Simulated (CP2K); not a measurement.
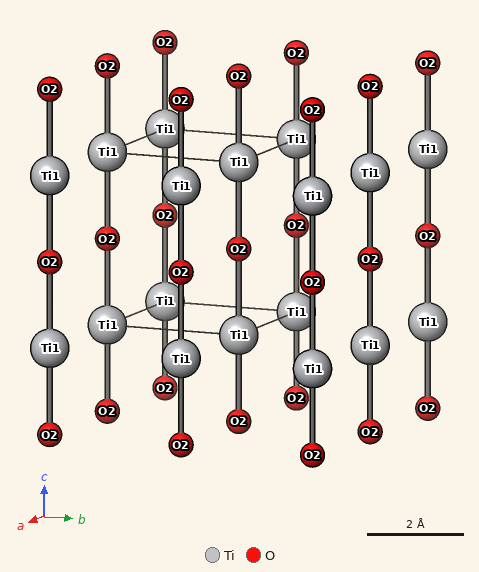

Solid TiO (a generated structure, set up in P4/mmm), before the relaxation. The picture is a ball-and-stick view of the cell of the calculation, repeated 2 × 2 × 1 with one cell outlined, seen slightly off an axis.

The run lets cell and atoms move.

The calculation used CP2K, Kohn-Sham DFT of a periodic cell, PBE, GTH-PBE with UZH-TZVP basis.

The input:
```
&GLOBAL
  PROJECT tio_vcrelax
  RUN_TYPE CELL_OPT
  PRINT_LEVEL LOW
&END GLOBAL
&FORCE_EVAL
  METHOD QS
  STRESS_TENSOR ANALYTICAL
  &DFT
    BASIS_SET_FILE_NAME BASIS_MOLOPT_UZH
    POTENTIAL_FILE_NAME POTENTIAL_UZH
    &MGRID
      CUTOFF 600
      REL_CUTOFF 60
      NGRIDS 5
    &END MGRID
    &QS
      METHOD GPW
      EPS_DEFAULT 1.0E-9
      EXTRAPOLATION USE_PREV_P
    &END QS
    &KPOINTS
      SCHEME MONKHORST-PACK 7 7 6
      GAMMA_CENTERED T
    &END KPOINTS
    &SCF
      SCF_GUESS ATOMIC
      EPS_SCF 1.0E-6
      MAX_SCF 100
      ADDED_MOS 13
      CHOLESKY OFF
      EPS_EIGVAL 1.0E-7
      &DIAGONALIZATION ON
        ALGORITHM STANDARD
      &END DIAGONALIZATION
      &MIXING ON
        METHOD BROYDEN_MIXING
        ALPHA 0.4
        BETA 1.5
        NBUFFER 8
      &END MIXING
      &SMEAR ON
        METHOD FERMI_DIRAC
        ELECTRONIC_TEMPERATURE [K] 580.226
      &END SMEAR
    &END SCF
    &XC
      &XC_FUNCTIONAL
        &GGA_X_PBE
        &END GGA_X_PBE
        &GGA_C_PBE
        &END GGA_C_PBE
      &END XC_FUNCTIONAL
    &END XC
    &PRINT
      &KPOINTS ON
      &END KPOINTS
      &MULLIKEN ON
        &EACH
          CELL_OPT 0
        &END EACH
        ADD_LAST NUMERIC
      &END MULLIKEN
      &MO ON
        ENERGIES T
        OCCUPATION_NUMBERS T
        &EACH
          QS_SCF 0
          CELL_OPT 0
        &END EACH
        ADD_LAST NUMERIC
      &END MO
    &END PRINT
  &END DFT
  &SUBSYS
    &CELL
      A 3.0093900000 0.0000000000 0.0000000000
      B 0.0000000000 3.0093900000 0.0000000000
      C 0.0000000000 0.0000000000 3.6804200000
      PERIODIC XYZ
    &END CELL
    &COORD
      SCALED
      Ti  0.0000000000 0.0000000000 0.0000000000
      O   0.0000000000 0.0000000000 0.5000000000
    &END COORD
    &KIND Ti
      BASIS_SET TZVP-MOLOPT-PBE-GTH-q12
      POTENTIAL GTH-PBE-q12
    &END KIND
    &KIND O
      BASIS_SET TZVP-MOLOPT-PBE-GTH-q6
      POTENTIAL GTH-PBE-q6
    &END KIND
    &PRINT
      &ATOMIC_COORDINATES ON
      &END ATOMIC_COORDINATES
      &CELL ON
      &END CELL
    &END PRINT
  &END SUBSYS
  &PRINT
    &FORCES ON
    &END FORCES
    &STRESS_TENSOR ON
    &END STRESS_TENSOR
  &END PRINT
&END FORCE_EVAL
&MOTION
  &CELL_OPT
    OPTIMIZER BFGS
    MAX_ITER 40
    MAX_FORCE [eV*angstrom^-1] 0.03
    RMS_FORCE [eV*angstrom^-1] 0.03
    MAX_DR 1.0E-2
    RMS_DR 1.0E-2
    EXTERNAL_PRESSURE [bar] -10000.0
    PRESSURE_TOLERANCE [bar] 300
    KEEP_SPACE_GROUP T
  &END CELL_OPT
  &PRINT
    &TRAJECTORY ON
    &END TRAJECTORY
    &CELL ON
    &END CELL
    &FORCES ON
    &END FORCES
    &STRESS ON
    &END STRESS
    &RESTART OFF
    &END RESTART
    &RESTART_HISTORY OFF
    &END RESTART_HISTORY
  &END PRINT
&END MOTION
```

Run as
```bash
OMP_NUM_THREADS=1 cp2k.psmp -i tio_vcrelax.inp -o tio_vcrelax.out
```

### Predict the outcome.

No atom moves by more than 0.005 Å relative to the cell. Cell: a = b 3.009 → 3.040 Å (+1.0 %), c 3.680 → 3.692 Å (+0.3 %). Volume +2.3 %. Among the contacts that change: Ti1–Ti1 3.009 → 3.040 Å, Ti1–O2 1.840 → 1.846 Å. The space group stays P4/mmm (No. 123). After 8 geometry steps the energy has risen by 1.1 meV per atom. With the target pressure of -1 GPa, the enthalpy E + pV changes by −1.3 meV per atom.

Step by step:

```tsv
step	E − E(0), meV/atom	largest force component, eV/Å	pressure, GPa	volume, Å³/atom
0	0.00	0.0000	0.51	16.666
1	-0.07	0.0000	0.37	16.680
2	0.06	0.0025	-0.73	16.796
3	0.10	0.0036	-0.79	16.808
4	0.69	0.0025	-1.23	16.958
5	1.03	0.0024	-1.25	17.037
6	1.15	0.0068	-1.09	17.064
7	1.09	0.0025	-1.01	17.057
8	1.09	0.0025		17.057
```

After the run, drawn alike:

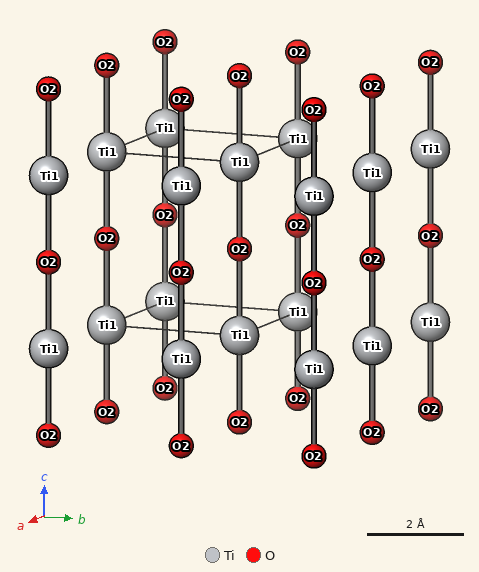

Run time: the PBE cell relaxation behind this (2 atoms in its input) took 4.1 min (wall time) on one thread of Arm Neoverse V1. The host was shared with other jobs, which can slow a run.
